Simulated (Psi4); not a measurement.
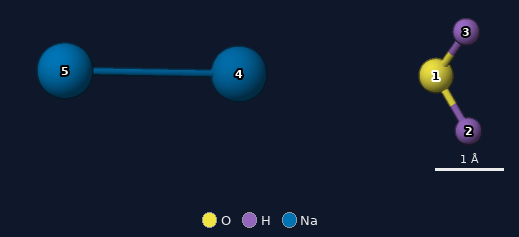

Fig. 1: The input geometry (ball-and-stick view, seen at a tilt; atoms are numbered from 1 in the order of the input). Sticks mark near contacts.

## Interaction calculation, with input and output: Na2H2O (part 1 of 2)

Na2H2O, SMILES O.[Na][Na], computed with SSAPT0/def2-SVPD, RHF (Psi4 1.11).

The geometry comes from this level: GFN2-xTB.

## Output
```
Psi4 1.11 release

   => Loading Basis Set <=

    Name: DEF2-SVPD
    Role: ORBITAL
    Keyword: BASIS

   => Loading Basis Set <=

    Name: DEF2-SVPD
    Role: ORBITAL
    Keyword: BASIS

  //>>>>>>>>>>>>>>>>>>>>>>>>>>>>>>>>>>>//
  //              Dimer HF             //
  //<<<<<<<<<<<<<<<<<<<<<<<<<<<<<<<<<<<//

   => Loading Basis Set <=

    Name: DEF2-SVPD
    Role: ORBITAL
    Keyword: BASIS

         ---------------------------------------------------------
                                   SCF
                              RHF Reference
                        1 Threads,   1525 MiB Core
         ---------------------------------------------------------

  ==> Geometry <==

    Molecular point group: c1
    Full point group: C1

    Geometry (in Angstrom), charge = 0, multiplicity = 1:

       Center              X                  Y                   Z               Mass
    ------------   -----------------  -----------------  -----------------  -----------------
         O           -0.929840000000     0.154720000000     1.170430000000    15.994914619570
         H           -0.725580000000     0.801440000000     1.849340000000     1.007825032230
         H           -1.204610000000    -0.646900000000     1.620100000000     1.007825032230
         NA           0.401850000000     0.251530000000    -1.516300000000    22.989769282000
         NA           2.458180000000    -0.560780000000    -3.123570000000    22.989769282000

  Running in c1 symmetry.

  Rotational constants: A =      1.25016  B =      0.03654  C =      0.03567 [cm^-1]
  Rotational constants: A =  37478.99529  B =   1095.30762  C =   1069.30941 [MHz]
  Nuclear repulsion =   61.708717946710571

  Charge       = 0
  Multiplicity = 1
  Electrons    = 32
  Nalpha       = 16
  Nbeta        = 16

  ==> Algorithm <==

  SCF Algorithm Type is DF.
  DIIS enabled.
  MOM disabled.
  Fractional occupation disabled.
  Guess Type is SAD.
  Energy threshold   = 1.00e-08
  Density threshold  = 1.00e-08
  Integral threshold = 1.00e-12

  ==> Primary Basis <==

  Basis Set: DEF2-SVPD
    Blend: DEF2-SVPD
    Number of shells: 33
    Number of basis functions: 75
    Number of Cartesian functions: 79
    Spherical Harmonics?: true
    Max angular momentum: 2

   => Loading Basis Set <=

    Name: (DEF2-SVPD AUX)
    Role: JKFIT
    Keyword: DF_BASIS_SCF

  ==> Integral Setup <==

  DFHelper Memory: AOs need 0.016 GiB; user supplied 1.118 GiB.
  SCF_SUBTYPE=INCORE selected. In-core MEM_DF algorithm will be used.
  Using in-core AOs.

  ==> MemDFJK: Density-Fitted J/K Matrices <==

    J tasked:                   Yes
    K tasked:                   Yes
    wK tasked:                   No
    Memory [MiB]:              1144
    Algorithm:                 Core
    Schwarz Cutoff:           1E-12
    Mask sparsity (%):       3.9111
    Fitting Condition:        1E-10

   => Auxiliary Basis Set <=

  Basis Set: (DEF2-SVPD AUX)
    Blend: DEF2-UNIVERSAL-JKFIT
    Number of shells: 105
    Number of basis functions: 337
    Number of Cartesian functions: 407
    Spherical Harmonics?: true
    Max angular momentum: 4

  Minimum eigenvalue in the overlap matrix is 2.6469007563E-03.
  Reciprocal condition number of the overlap matrix is 4.6638100383E-04.
    Using symmetric orthogonalization.

  ==> Pre-Iterations <==

  SCF Guess: Superposition of Atomic Densities via on-the-fly atomic UHF (no occupation information).

   -------------------------
    Irrep   Nso     Nmo
   -------------------------
     A         75      75
   -------------------------
    Total      75      75
   -------------------------

  ==> Iterations <==

                           Total Energy        Delta E     RMS |[F,P]|

   @DF-RHF iter SAD:  -398.90183882056499   -3.98902e+02   0.00000e+00
   @DF-RHF iter   1:  -399.47967967119138   -5.77841e-01   5.76087e-03 DIIS/ADIIS
   @DF-RHF iter   2:  -399.53352244414020   -5.38428e-02   3.62546e-03 DIIS/ADIIS
   @DF-RHF iter   3:  -399.55977999065442   -2.62575e-02   3.35744e-04 DIIS/ADIIS
   @DF-RHF iter   4:  -399.56028655143416   -5.06561e-04   6.87335e-05 DIIS
   @DF-RHF iter   5:  -399.56031814142580   -3.15900e-05   1.51557e-05 DIIS
   @DF-RHF iter   6:  -399.56032070816798   -2.56674e-06   2.86104e-06 DIIS
   @DF-RHF iter   7:  -399.56032082254080   -1.14373e-07   4.80909e-07 DIIS
   @DF-RHF iter   8:  -399.56032082560341   -3.06261e-09   6.62062e-08 DIIS
   @DF-RHF iter   9:  -399.56032082565332   -4.99085e-11   1.69232e-08 DIIS
   @DF-RHF iter  10:  -399.56032082565753   -4.20641e-12   3.21034e-09 DIIS
  Energy and wave function converged.

  ==> Post-Iterations <==

    Orbital Energies [Eh]
    ---------------------

    Doubly Occupied:

       1A    -40.459223     2A    -40.446612     3A    -20.601269
       4A     -2.783251     5A     -2.772908     6A     -1.506537
       7A     -1.505061     8A     -1.504765     9A     -1.494602
      10A     -1.493782    11A     -1.493766    12A     -1.365640
      13A     -0.756592    14A     -0.618460    15A     -0.544525
      16A     -0.157564

    Virtual:

      17A      0.017258    18A      0.031707    19A      0.032205
      20A      0.047112    21A      0.058116    22A      0.058800
      23A      0.076426    24A      0.120913    25A      0.126298
      26A      0.127235    27A      0.133262    28A      0.148856
      29A      0.165120    30A      0.176304    31A      0.177709
      32A      0.192650    33A      0.227777    34A      0.247175
      35A      0.262159    36A      0.280279    37A      0.297864
      38A      0.330824    39A      0.349053    40A      0.354212
      41A      0.370371    42A      0.395245    43A      0.405606
      44A      0.424445    45A      0.443640    46A      0.458450
      47A      0.474063    48A      0.488487    49A      0.507198
      50A      0.520057    51A      0.547205    52A      0.562078
      53A      0.579341    54A      0.666030    55A      0.672360
      56A      0.737996    57A      0.756253    58A      0.814231
      59A      1.141283    60A      1.266148    61A      1.472217
      62A      1.518928    63A      1.789053    64A      1.907789
      65A      1.911617    66A      2.091165    67A      2.187169
      68A      2.224418    69A      2.573218    70A      2.683097
      71A      3.343539    72A      3.408733    73A      3.550772
      74A      4.028154    75A      4.413913

    Final Occupation by Irrep:
              A
    DOCC [    16 ]
    NA   [    16 ]
    NB   [    16 ]

  @DF-RHF Final Energy:  -399.56032082565753

   => Energetics <=

    Nuclear Repulsion Energy =             61.7087179467105713
    One-Electron Energy =                -683.5289625721292168
    Two-Electron Energy =                 222.2599237997611681
    Total Energy =                       -399.5603208256575272

Computation Completed

Properties will be evaluated at   0.000000,   0.000000,   0.000000 [a0]

Properties computed using the SCF density matrix

 Multipole Moments:

 ------------------------------------------------------------------------------------
     Multipole            Electronic (a.u.)      Nuclear  (a.u.)        Total (a.u.)
 ------------------------------------------------------------------------------------

 L = 1.  Multiply by 2.5417464519 to convert [e a0] to [Debye]
 Dipole X            :        -42.3758132           41.7467335           -0.6290797
 Dipole Y            :          3.8141622           -3.7973102            0.0168520
 Dipole Z            :         73.6226558          -72.1982905            1.4243653
 Magnitude           :                                                    1.5571903

 ------------------------------------------------------------------------------------

	total time  =          1 seconds =       0.02 minutes

  //>>>>>>>>>>>>>>>>>>>>>>>>>>>>>>>>>>>//
  //            Monomer A HF           //
  //<<<<<<<<<<<<<<<<<<<<<<<<<<<<<<<<<<<//

  ==> Geometry <==

    Molecular point group: c1
    Full point group: C1

    Geometry (in Angstrom), charge = 0, multiplicity = 1:

       Center              X                  Y                   Z               Mass
    ------------   -----------------  -----------------  -----------------  -----------------
         O           -0.929840000000     0.154720000000     1.170430000000    15.994914619570
         H           -0.725580000000     0.801440000000     1.849340000000     1.007825032230
         H           -1.204610000000    -0.646900000000     1.620100000000     1.007825032230
      Gh(NA)          0.401850000000     0.251530000000    -1.516300000000    22.989769282000
      Gh(NA)          2.458180000000    -0.560780000000    -3.123570000000    22.989769282000

  Running in c1 symmetry.

  Rotational constants: A =      1.25016  B =      0.03654  C =      0.03567 [cm^-1]
  Rotational constants: A =  37478.99529  B =   1095.30762  C =   1069.30941 [MHz]
  Nuclear repulsion =    9.167483332560472

  Charge       = 0
  Multiplicity = 1
  Electrons    = 10
  Nalpha       = 5
  Nbeta        = 5

  ==> Iterations <==

                           Total Energy        Delta E     RMS |[F,P]|

   @DF-RHF iter SAD:   -75.45415821832309   -7.54542e+01   0.00000e+00
   @DF-RHF iter   1:   -75.89793524265978   -4.43777e-01   5.73781e-03 DIIS/ADIIS
   @DF-RHF iter   2:   -75.94724445962490   -4.93092e-02   3.66756e-03 DIIS/ADIIS
   @DF-RHF iter   3:   -75.97388497393941   -2.66405e-02   3.06362e-04 DIIS/ADIIS
   @DF-RHF iter   4:   -75.97427205438416   -3.87080e-04   6.37868e-05 DIIS
   @DF-RHF iter   5:   -75.97429325987387   -2.12055e-05   1.39672e-05 DIIS
   @DF-RHF iter   6:   -75.97429486435632   -1.60448e-06   2.75674e-06 DIIS
   @DF-RHF iter   7:   -75.97429493359377   -6.92374e-08   4.71377e-07 DIIS
   @DF-RHF iter   8:   -75.97429493540987   -1.81610e-09   7.02221e-08 DIIS
   @DF-RHF iter   9:   -75.97429493544495   -3.50724e-11   1.81561e-08 DIIS
   @DF-RHF iter  10:   -75.97429493544716   -2.21689e-12   2.40406e-09 DIIS
  Energy and wave function converged.

  ==> Post-Iterations <==

    Final Occupation by Irrep:
              A
    DOCC [     5 ]
    NA   [     5 ]
    NB   [     5 ]

  @DF-RHF Final Energy:   -75.97429493544716

   => Energetics <=

    Nuclear Repulsion Energy =              9.1674833325604723
    One-Electron Energy =                -122.8358703159728691
    Two-Electron Energy =                  37.6940920479652419
    Total Energy =                        -75.9742949354471619

Computation Completed

Properties will be evaluated at   0.000000,   0.000000,   0.000000 [a0]

Properties computed using the SCF density matrix

 Multipole Moments:

 ------------------------------------------------------------------------------------
     Multipole            Electronic (a.u.)      Nuclear  (a.u.)        Total (a.u.)
 ------------------------------------------------------------------------------------

 L = 1.  Multiply by 2.5417464519 to convert [e a0] to [Debye]
 Dipole X            :         17.6568316          -17.7046740           -0.0478424
 Dipole Y            :         -2.7375797            2.6310657           -0.1065140
 Dipole Z            :        -23.4759756           24.2506286            0.7746530
 Magnitude           :                                                    0.7834037

 ------------------------------------------------------------------------------------

	total time  =          1 seconds =       0.02 minutes
```

Time and hardware: the Psi4 run behind this (5 atoms in its input) needed 4.8 s on one thread of Intel Xeon Platinum 8259CL (Skylake/Cascade Lake). The host was shared with other jobs, which can slow a run.
